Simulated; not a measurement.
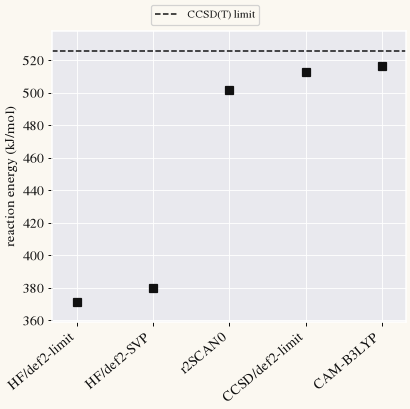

Electronic reaction energy of CH₆B₂O (BCBO) → CH₂ ([CH2]) [triplet] + B₂H₄O (BBO) (SMILES in brackets) at several levels (functionals in def2-TZVPP unless a basis is named), isolated molecules at PBE0-D4 triple-zeta geometries, minima by their frequencies, no zero-point or thermal terms. The line is frozen-core CCSD(T) at the basis limit (MP2 extrapolated from triple and quadruple zeta, plus CCSD(T) less MP2 in a smaller set). The distance of HF/def2-SVP to the limit includes basis error. The limit lies 11.7 kJ/mol from CCSD(T)/def2-TZVPP, so the line itself is uncertain by a part of that.

What range do the values span, the line included?

From 371.4 kJ/mol (HF/def2-limit) to 525.7 kJ/mol (CCSD(T) limit).

What do zero-point energy and temperature add?

Zero-point change −29.5 kJ/mol; at 298.15 K and 1 bar the CCSD(T) limit plus thermal terms gives an enthalpy of reaction of 503.0 and a free energy of 456.0 kJ/mol (harmonic PBE0-D4 modes, ideal gas).

Note: one conformer of each flexible molecule; other spin states of the triplet species weren't compared here.
